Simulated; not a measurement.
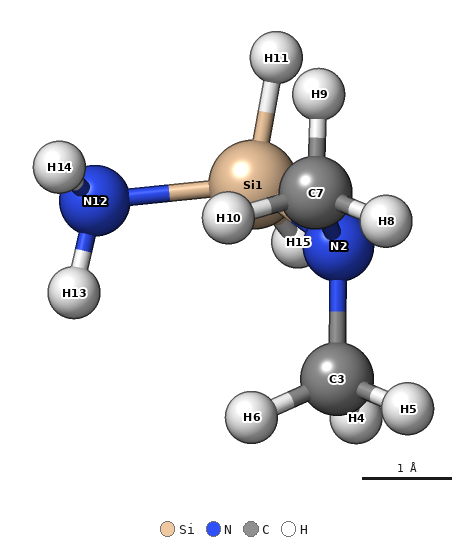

The input geometry (ball-and-stick view, seen at a tilt; atoms are numbered from 1 in the order of the input). Bond lengths as drawn: C–H 1.11 to 1.12 Å, C–N 1.50 Å, H–N 1.06 Å, H–Si 1.45 to 1.46 Å and N–Si 1.79 to 1.80 Å.

# Molecular dynamics, with input and output: C2H10N2Si (part 1 of 3)

- system: C2H10N2Si
- method: RKS PBE/STO-3G

One setting was made poor on purpose. It belongs to a series of runs on one base structure; here: dynamics from the start. Figures and captions count atoms from 1; the log counts them from 0 in places.

Input
```yaml
crystal:
  periodic: [false, false, false]
  atoms:
    - { symbol: Si, position_ang: [-0.025241, -0.078517, -0.056648] }
    - { symbol: "N", position_ang: [0.134844, -0.403919, 1.698485] }
    - { symbol: C, position_ang: [-1.156335, -0.484932, 2.460461] }
    - { symbol: H, position_ang: [-1.857923, -1.155986, 1.922611] }
    - { symbol: H, position_ang: [-0.967815, -0.915708, 3.468396] }
    - { symbol: H, position_ang: [-1.668489, 0.4992, 2.615298] }
    - { symbol: C, position_ang: [1.104534, 0.476705, 2.432345] }
    - { symbol: H, position_ang: [1.306085, 0.050741, 3.439859] }
    - { symbol: H, position_ang: [2.062731, 0.512371, 1.873403] }
    - { symbol: H, position_ang: [0.753592, 1.529308, 2.585837] }
    - { symbol: H, position_ang: [1.325976, -0.160923, -0.590097] }
    - { symbol: "N", position_ang: [-0.697371, 1.48008, -0.642952] }
    - { symbol: H, position_ang: [-1.653454, 1.622964, -0.199594] }
    - { symbol: H, position_ang: [-0.13132, 2.273136, -0.216609] }
    - { symbol: H, position_ang: [-0.911914, -1.115021, -0.563096] }
basis:
  gaussian: { orbitals: STO-3G }
hamiltonian:
  xc: pbe
md:
  timestep: 2.5
  n_steps: 40
  ensemble: nvt_langevin
  temperature: 3000.0
  initial_velocities: maxwell_boltzmann
  seed: 897333
  friction: 0.05
```

Launched with:
```bash
dft run input.yaml --threads 1 --pin off --max-ram 2048MiB --backend cpu --events-out ev --progress --plain --runs-dir out
```

Log
```
Engine: dft, aarch64-unknown-linux-gnu
Functional definition: PBE
  parameter kappa = 0.804
  parameter beta = 0.06672455060314922
  exchange = pbe_x(kappa = kappa, mu = beta*pi^2/3)
  correlation = pbe_c(beta = beta)
565 factors; integrals over basis functions are off by at most 1.2e-5 eV
mean field evaluation 1: about -12924.8789 eV, gradient 2.9e1 eV
mean field evaluation 2: about -12923.0345 eV, gradient 3.8e1 eV
mean field evaluation 4: about -12927.4947 eV, gradient 2.0e0 eV
mean field evaluation 8: about -12927.3565 eV, gradient 3.1e-2 eV
mean field -12927.35652971 eV, -475.0715899898 hartree, gradient 2.2e-5 eV, S^2 0.000000; 0 other end points of the search recorded, 0 dependent functions left out
the calculation of the forces begins
reference -12927.35655610 eV, -475.0715909596 hartree; 25, 25 occupied and 14, 14 virtual orbitals, 565 factors
md step     0: t =     0.00 fs  T =  2800.0 K  F+E_penalty+E_count = -12927.35652971 eV  E_kin = 5.428920 eV  (22 SCF iters)
these checks for a lower state are left out or cut short: starts, cluster_reference, orbital_swaps, neighbouring_geometries, increment
566 factors; integrals over basis functions are off by at most 1.8e-5 eV
mean field evaluation 16: about -12924.2535 eV, gradient 3.8e-1 eV
mean field -12924.11953516 eV, -474.9526326342 hartree, gradient 4.1e-6 eV, S^2 0.000000; 0 other end points of the search recorded, 0 dependent functions left out
[... from here on the field's lines of each further geometry are left out, up to the last ...]
md step     1: t =     2.50 fs  T =  3040.1 K  F+E_penalty+E_count = -12924.11953516 eV  E_kin = 5.894420 eV  (25 SCF iters)
md step     2: t =     5.00 fs  T =  4367.7 K  F+E_penalty+E_count = -12921.84185120 eV  E_kin = 8.468524 eV  (32 SCF iters)
md step     3: t =     7.50 fs  T =  2808.9 K  F+E_penalty+E_count = -12918.45810249 eV  E_kin = 5.446165 eV  (37 SCF iters)
md step     4: t =    10.00 fs  T =  2252.9 K  F+E_penalty+E_count = -12916.09890295 eV  E_kin = 4.368186 eV  (32 SCF iters)
md step     5: t =    12.50 fs  T =  2677.9 K  F+E_penalty+E_count = -12915.64886821 eV  E_kin = 5.192110 eV  (40 SCF iters)
md step     6: t =    15.00 fs  T =  2124.5 K  F+E_penalty+E_count = -12914.36763034 eV  E_kin = 4.119228 eV  (31 SCF iters)
md step     7: t =    17.50 fs  T =  4050.2 K  F+E_penalty+E_count = -12918.17637603 eV  E_kin = 7.852867 eV  (30 SCF iters)
md step     8: t =    20.00 fs  T =  7065.7 K  F+E_penalty+E_count = -12910.31976808 eV  E_kin = 13.699648 eV  (35 SCF iters)
md step     9: t =    22.50 fs  T = 21959.6 K  F+E_penalty+E_count = -12907.52979117 eV  E_kin = 42.577527 eV  (97 SCF iters)
md step    10: t =    25.00 fs  T = 15330.1 K  F+E_penalty+E_count = -12906.40484197 eV  E_kin = 29.723609 eV  (59 SCF iters)
md step    11: t =    27.50 fs  T = 12371.3 K  F+E_penalty+E_count = -12906.20187287 eV  E_kin = 23.986771 eV  (736 SCF iters)
md step    12: t =    30.00 fs  T = 12207.5 K  F+E_penalty+E_count = -12908.40263895 eV  E_kin = 23.669172 eV  (124 SCF iters)
md step    13: t =    32.50 fs  T = 12841.8 K  F+E_penalty+E_count = -12904.82059682 eV  E_kin = 24.898945 eV  (135 SCF iters)
md step    14: t =    35.00 fs  T = 16820.2 K  F+E_penalty+E_count = -12900.59240630 eV  E_kin = 32.612651 eV  (140 SCF iters)
md step    15: t =    37.50 fs  T = 14310.7 K  F+E_penalty+E_count = -12900.36328893 eV  E_kin = 27.747005 eV  (80 SCF iters)
md step    16: t =    40.00 fs  T = 10080.5 K  F+E_penalty+E_count = -12897.56936416 eV  E_kin = 19.545037 eV  (223 SCF iters)
md step    17: t =    42.50 fs  T =  8853.1 K  F+E_penalty+E_count = -12897.67432384 eV  E_kin = 17.165243 eV  (383 SCF iters)
md step    18: t =    45.00 fs  T =  6143.3 K  F+E_penalty+E_count = -12897.24652827 eV  E_kin = 11.911159 eV  (879 SCF iters)
md step    19: t =    47.50 fs  T =  6515.6 K  F+E_penalty+E_count = -12900.07202567 eV  E_kin = 12.633098 eV  (472 SCF iters)
md step    20: t =    50.00 fs  T =  5410.8 K  F+E_penalty+E_count = -12902.59234730 eV  E_kin = 10.491069 eV  (682 SCF iters)
md step    21: t =    52.50 fs  T =  5220.7 K  F+E_penalty+E_count = -12903.86030417 eV  E_kin = 10.122407 eV  (661 SCF iters)
md step    22: t =    55.00 fs  T =  4103.7 K  F+E_penalty+E_count = -12903.90268398 eV  E_kin = 7.956753 eV  (718 SCF iters)
md step    23: t =    57.50 fs  T =  3895.1 K  F+E_penalty+E_count = -12903.20783314 eV  E_kin = 7.552274 eV  (902 SCF iters)
md step    24: t =    60.00 fs  T =  3448.7 K  F+E_penalty+E_count = -12902.65820219 eV  E_kin = 6.686621 eV  (156 SCF iters)
md step    25: t =    62.50 fs  T =  2668.4 K  F+E_penalty+E_count = -12900.31840388 eV  E_kin = 5.173806 eV  (310 SCF iters)
md step    26: t =    65.00 fs  T =  4780.6 K  F+E_penalty+E_count = -12901.13577520 eV  E_kin = 9.269093 eV  (249 SCF iters)
md step    27: t =    67.50 fs  T =  2068.4 K  F+E_penalty+E_count = -12896.81362182 eV  E_kin = 4.010359 eV  (652 SCF iters)
md step    28: t =    70.00 fs  T =  2411.9 K  F+E_penalty+E_count = -12897.09046566 eV  E_kin = 4.676480 eV  (163 SCF iters)
md step    29: t =    72.50 fs  T =  2955.9 K  F+E_penalty+E_count = -12895.57336327 eV  E_kin = 5.731282 eV  (179 SCF iters)
md step    30: t =    75.00 fs  T =  2593.2 K  F+E_penalty+E_count = -12895.48375291 eV  E_kin = 5.027931 eV  (137 SCF iters)
md step    31: t =    77.50 fs  T =  2870.1 K  F+E_penalty+E_count = -12895.67533730 eV  E_kin = 5.564904 eV  (133 SCF iters)
md step    32: t =    80.00 fs  T =  4224.4 K  F+E_penalty+E_count = -12896.45741168 eV  E_kin = 8.190661 eV  (248 SCF iters)
md step    33: t =    82.50 fs  T =  2958.5 K  F+E_penalty+E_count = -12894.52199426 eV  E_kin = 5.736171 eV  (156 SCF iters)
md step    34: t =    85.00 fs  T =  5090.1 K  F+E_penalty+E_count = -12899.85823190 eV  E_kin = 9.869099 eV  (127 SCF iters)
md step    35: t =    87.50 fs  T =  9098.4 K  F+E_penalty+E_count = -12894.16762296 eV  E_kin = 17.640807 eV  (117 SCF iters)
md step    36: t =    90.00 fs  T = 33396.7 K  F+E_penalty+E_count = -12894.10136022 eV  E_kin = 64.752925 eV  (211 SCF iters)
md step    37: t =    92.50 fs  T = 26389.7 K  F+E_penalty+E_count = -12893.27195008 eV  E_kin = 51.166986 eV  (2232 SCF iters)
WARN: mean field -12892.54194167 eV, -473.7921774776 hartree, gradient 2.2e-8 eV, S^2 0.000000; 7 other end points of the search recorded, 0 dependent functions left out; starts or descents were cut at the limit of passes or no minimum was shown, so a lower state may exist
md step    38: t =    95.00 fs  T = 22523.8 K  F+E_penalty+E_count = -12892.54194167 eV  E_kin = 43.671482 eV  (10813 SCF iters)
md step    39: t =    97.50 fs  T = 21213.7 K  F+E_penalty+E_count = -12894.18064803 eV  E_kin = 41.131236 eV  (299 SCF iters)
the calculation of the forces begins
reference -12894.92403585 eV, -473.8797178239 hartree; 25, 25 occupied and 14, 14 virtual orbitals, 542 factors
542 factors; integrals over basis functions are off by at most 3.4e-5 eV
mean field evaluation 4640: about -12865.3914 eV, gradient 2.2e1 eV
mean field evaluation 4672: about -12887.0922 eV, gradient 3.3e1 eV
mean field evaluation 4704: about -12893.9160 eV, gradient 7.4e0 eV
mean field evaluation 4736: about -12894.9240 eV, gradient 1.0e-2 eV
mean field evaluation 4768: about -12894.9240 eV, gradient 1.5e-6 eV
mean field evaluation 4800: about -12894.9240 eV, gradient 3.1e-5 eV
mean field evaluation 4832: about -12894.9240 eV, gradient 2.5e-5 eV
mean field evaluation 4864: about -12894.9240 eV, gradient 1.4e-4 eV
mean field evaluation 4896: about -12894.9240 eV, gradient 1.4e-4 eV
mean field evaluation 4928: about -12892.8775 eV, gradient 1.4e1 eV
mean field -12894.92398509 eV, -473.8797159587 hartree, gradient 1.7e-8 eV, S^2 0.000000; 4 other end points of the search recorded, 0 dependent functions left out
the calculation of the forces begins
reference -12894.92403585 eV, -473.8797178239 hartree; 25, 25 occupied and 14, 14 virtual orbitals, 542 factors
md step    40: t =   100.00 fs  T = 19093.5 K  F+E_penalty+E_count = -12894.92398509 eV  E_kin = 37.020421 eV  (1713 SCF iters)
```

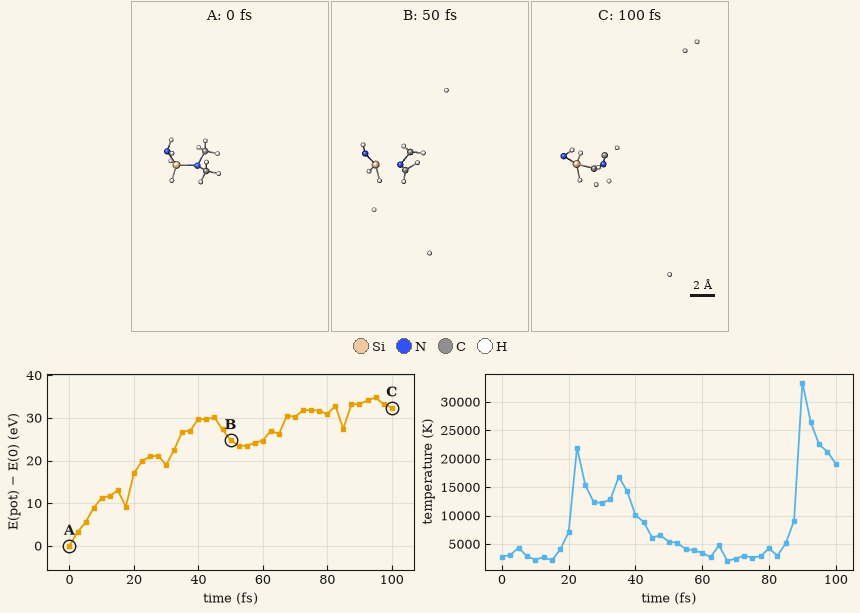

Frames of the molecular dynamics (ball-and-stick, seen at a tilt) above the curves, on which the letters mark them. The trajectory kept here has 41 frames over 100 fs. The temperature starts at 2800 K, ranges from 2068 to 33397 K and averages 8877 K over the second half. The potential energy ends 32.433 eV above its first value. After an unweighted best fit of the last frame on the first, the root-mean-square displacement is 5.88 Å, and H8 has moved furthest (12.32 Å).

```
Total energy: -12894.92403585 eV, -473.8797178239 hartree
Atom 0 at     0.373300    -0.330463    -0.257193 Å, force    -3.816987    -4.890567    -4.042519 eV/Å
Atom 1 at     0.156563    -0.586126     1.997106 Å, force     3.946995     1.049326     6.961204 eV/Å
Atom 2 at    -0.874801    -0.549669     1.041662 Å, force     4.513930    -9.626848    -1.312785 eV/Å
Atom 3 at    -1.311503    -1.853088     1.040766 Å, force     1.693915     4.194795    -0.470291 eV/Å
Atom 4 at     0.114648   -11.045630     6.754017 Å, force    -0.000133     0.000713    -0.000363 eV/Å
Atom 5 at    -1.722257    -0.229000     1.323494 Å, force    -7.998960     5.003298     2.873486 eV/Å
Atom 6 at     1.334895    -0.177674     2.325228 Å, force    -0.670637    -0.168179     0.956170 eV/Å
Atom 7 at    -2.587308     9.306804     9.517273 Å, force    -0.000286    -0.000428    -0.000501 eV/Å
Atom 8 at    11.646195    -5.649346     3.770754 Å, force    -0.000548     0.000333    -0.000135 eV/Å
Atom 9 at     2.348862     0.030400     3.573475 Å, force    -3.211823    -1.013435    -2.939471 eV/Å
Atom 10 at     1.346062     0.295237     0.295462 Å, force     5.212787     3.117070     2.592927 eV/Å
Atom 11 at    -0.361694     0.738728    -1.390932 Å, force    -1.202743     0.979747    -2.272961 eV/Å
Atom 12 at    -0.957487     1.360663    -0.686330 Å, force     0.727494    -0.404657    -0.432809 eV/Å
Atom 13 at     4.470495     7.791382    11.487598 Å, force     0.000196    -0.000477    -0.000327 eV/Å
Atom 14 at     0.598349    -1.863615    -0.081786 Å, force     0.806800     1.759309    -1.911624 eV/Å
Dipole moment:    -0.505735    -0.196034    -0.622310 e Å
```

Trajectory as extended XYZ (Å, eV, eV/Å), 41 frames, from step=0 to step=40
```
15
Properties=species:S:1:pos:R:3:forces:R:3 step=0 time_fs=0.0 energy=-12927.35653 temperature=2800.0
Si   -0.0252   -0.0785   -0.0566   -0.0013   0.0017  -0.0028
N     0.1348   -0.4039    1.6985    0.0001   0.0012   0.0009
C    -1.1563   -0.4849    2.4605    0.0009   0.0019   0.0002
H    -1.8579   -1.1560    1.9226   -0.0006  -0.0011  -0.0005
H    -0.9678   -0.9157    3.4684   -0.0008  -0.0002   0.0006
H    -1.6685    0.4992    2.6153    0.0002  -0.0014   0.0002
C     1.1045    0.4767    2.4323   -0.0016  -0.0011   0.0016
H     1.3061    0.0507    3.4399   -0.0003   0.0009  -0.0008
H     2.0627    0.5124    1.8734    0.0008   0.0003  -0.0004
H     0.7536    1.5293    2.5858    0.0015   0.0005   0.0004
H     1.3260   -0.1609   -0.5901    0.0000   0.0000  -0.0004
N    -0.6974    1.4801   -0.6430    0.0023  -0.0021  -0.0003
H    -1.6535    1.6230   -0.1996   -0.0008   0.0005   0.0013
H    -0.1313    2.2731   -0.2166   -0.0001   0.0004   0.0005
H    -0.9119   -1.1150   -0.5631   -0.0003  -0.0015  -0.0005
15
Properties=species:S:1:pos:R:3:forces:R:3 step=1 time_fs=2.5 energy=-12924.11953 temperature=3040.1
Si   -0.0359   -0.0922   -0.0696    1.6024  -0.1080   1.8401
N     0.1929   -0.3358    1.6817   -1.6349  -1.9713   0.7023
C    -1.1361   -0.5481    2.4728   -2.8645  13.0691 -19.6909
H    -1.7869   -1.0425    1.6784    0.3472  -0.1082   1.5261
H    -1.0268   -0.9833    3.2105    2.2533  -9.5366  16.5148
H    -1.6532    0.5574    2.5799    1.0556  -2.8640   0.6270
C     1.1086    0.4979    2.4413   -3.7921   2.4170   2.7381
H     1.2788    0.1651    3.4991   -0.7944  -0.0119  -0.2262
H     2.0611    0.5804    2.1093    4.4493  -0.1292  -2.6242
H     0.7368    1.5963    2.4616    0.4114  -0.9864   0.6005
H     1.3157   -0.2455   -0.4793    0.7683   0.0472  -0.8238
N    -0.6963    1.4346   -0.6398   -4.4150  -1.4588  -0.6068
H    -1.6888    1.4106   -0.1150    1.0175  -0.2932  -1.6147
H    -0.3987    2.2099   -0.0846    2.3943   2.6595   1.6341
H    -0.8898   -1.1508   -0.4401   -0.7983  -0.7252  -0.5963
15
Properties=species:S:1:pos:R:3:forces:R:3 step=2 time_fs=5.0 energy=-12921.84185 temperature=4367.7
Si   -0.0346   -0.1168   -0.0886    4.4997  -1.7787   1.6697
N     0.2434   -0.2800    1.6501   -3.6986  -3.2972   2.0284
C    -1.1490   -0.5587    2.3989    2.9357  -1.1270  -0.3457
H    -1.7102   -0.9431    1.4719   -0.2931  -0.5748   1.9462
H    -1.0012   -1.5880    3.8730   -0.5422   2.9583  -4.2861
H    -1.5642    0.4662    2.5905   -0.2797  -0.4440   1.2187
C     1.0974    0.5199    2.4843    4.2021   3.0493  -0.1608
H     1.2017    0.1761    3.5652   -0.9874   0.5209  -0.8316
H     2.2814    0.6576    2.1924   -2.8752  -1.1814  -0.1100
H     0.7536    1.5876    2.3006    0.2520  -0.0368   1.6911
H     1.4202   -0.3226   -0.3785   -0.9782   0.2546  -1.0208
N    -0.7036    1.3897   -0.6474    0.1930   3.5750   0.9316
H    -1.6133    1.1404   -0.2292   -2.7723   0.2618  -0.0880
H    -0.5124    2.2392    0.1056    0.4845  -2.1454  -1.8934
H    -0.9481   -1.2146   -0.3082   -0.1403  -0.0346  -0.7493
15
Properties=species:S:1:pos:R:3:forces:R:3 step=3 time_fs=7.5 energy=-12918.45810 temperature=2808.9
Si   -0.0274   -0.1337   -0.1047    5.2106  -3.4939   1.1499
N     0.2862   -0.2277    1.6159   -4.9822  -3.9047   3.3428
C    -1.1540   -0.5870    2.3317    3.7461  -1.3557  -3.0571
H    -1.6792   -0.9658    1.3294    0.0275   0.1630   3.0156
H    -1.0621   -1.9371    4.2966   -0.0763   1.5785  -2.3901
H    -1.5318    0.3906    2.6070   -0.9574   0.8620   1.2509
C     1.1127    0.5472    2.5379    2.3575   3.5857  -2.6656
H     1.0307    0.1716    3.5659   -0.5695   0.5407   0.5624
H     2.2717    0.7045    2.3189   -1.9979  -1.4413  -0.0736
H     0.7565    1.5939    2.1944    0.4138  -0.2006   2.5673
H     1.4875   -0.3878   -0.2786   -1.6238   0.3622  -1.5560
N    -0.6844    1.3592   -0.6566   -2.7599   0.6104  -0.1732
H    -1.6721    0.8975   -0.3816    0.4192   2.5592  -0.6156
H    -0.5217    2.1098    0.1133   -0.2833  -0.6348  -0.4765
H    -1.0511   -1.2367   -0.2258    1.0755   0.7692  -0.8812
15
Properties=species:S:1:pos:R:3:forces:R:3 step=4 time_fs=10.0 energy=-12916.09890 temperature=2252.9
Si   -0.0041   -0.1484   -0.1113    4.3813  -3.8336   0.4689
N     0.3122   -0.2066    1.5905   -4.7250  -3.2074   4.7002
C    -1.1414   -0.6166    2.2451    3.5596   1.5019  -1.2105
H    -1.6789   -1.0478    1.3165   -0.0123   0.3391   2.0361
H    -1.1397   -2.1324    4.5869    0.0552   0.9006  -1.4552
H    -1.5595    0.3712    2.6222   -0.2738  -1.0102   0.3472
C     1.1558    0.5763    2.5966  -14.3591   0.4394  -0.7133
H     0.7898    0.2445    3.5872    0.4850   0.4253   0.1038
H     2.0610    0.7110    2.4985   12.4792   0.0801  -1.5641
H     0.7617    1.5860    2.2825    0.2040   0.3893   1.7651
H     1.4923   -0.4436   -0.1677   -1.0477   0.3370  -2.3053
N    -0.6598    1.3383   -0.6547   -4.3210  -4.7901  -5.6630
H    -1.7018    0.8756   -0.5213    1.7378   3.0102  -0.2054
H    -0.4778    1.9468    0.0576    0.3556   4.5909   4.7787
H    -1.0796   -1.2293   -0.1829    1.4811   0.8275  -1.0831
15
Properties=species:S:1:pos:R:3:forces:R:3 step=5 time_fs=12.5 energy=-12915.64887 temperature=2677.9
Si    0.0351   -0.1713   -0.1194    1.1274  -2.8791   0.7805
N     0.3236   -0.2124    1.5871   -4.3374  -2.0629   5.4137
C    -1.1145   -0.6404    2.1508    4.0759   2.6097   1.8926
H    -1.7123   -1.0982    1.3722   -0.5740  -0.5385  -0.2377
H    -1.2062   -2.1746    4.7013    0.0950   0.6444  -1.1362
H    -1.5674    0.2709    2.6313   -0.2114  -0.8108   0.3288
C     1.1363    0.5839    2.6526    2.0313  -0.2503  -0.5385
H     0.6176    0.4010    3.6481    1.4994  -1.0719  -0.3280
H     2.5449    0.7380    2.6195   -5.5016  -1.4104   0.0480
H     0.7609    1.5701    2.5237    0.0894   2.7817  -0.6610
H     1.4115   -0.4677   -0.0957    1.7317  -0.1669  -2.9316
N    -0.6531    1.2909   -0.6723    3.7146   5.2722   2.1312
H    -1.6382    1.0901   -0.5891   -3.0577   0.3718   0.6358
H    -0.3350    2.0528    0.2950   -1.8734  -2.6831  -4.0418
H    -1.0469   -1.2011   -0.1426    1.1908   0.1942  -1.3557
15
Properties=species:S:1:pos:R:3:forces:R:3 step=6 time_fs=15.0 energy=-12914.36763 temperature=2124.5
Si    0.0759   -0.2036   -0.1313   -2.3708  -1.5878   1.6557
N     0.3191   -0.2178    1.6093   -3.0571  -1.2016   4.1524
C    -1.0560   -0.6692    2.0806    3.4132   1.1103   2.2768
H    -1.7425   -1.1454    1.4025   -0.1526  -0.7821  -0.7421
H    -1.2620   -2.1483    4.6648    0.1530   0.5682  -1.0941
H    -1.5156    0.1161    2.6298   -1.0731   0.9927   1.6785
C     1.1187    0.5848    2.6912    1.0246   2.4405   1.4345
H     0.6105    0.4909    3.7528    1.5160  -1.8627  -1.4750
H     2.6515    0.6785    2.7749   -5.8762  -0.9261  -0.6240
H     0.7545    1.6837    2.6926    1.2210  -0.4490  -1.5033
H     1.3509   -0.5160   -0.1188    4.9574  -0.8282  -2.8966
N    -0.6271    1.2447   -0.7048   -1.4151   6.3873   3.0812
H    -1.7724    1.2876   -0.5429    2.9314  -0.5835  -0.0798
H    -0.2358    2.0003    0.3470   -1.7230  -2.5621  -4.4976
H    -0.9528   -1.2129   -0.1501    0.4514  -0.7157  -1.3668
```

The PBE/STO-3G dynamics run behind this (15 atoms in its input) needed 39 min of wall time on one thread of Arm Neoverse V2, with a peak memory of 0.098 GiB. The host was shared, so the time is rough. The program was a development build.
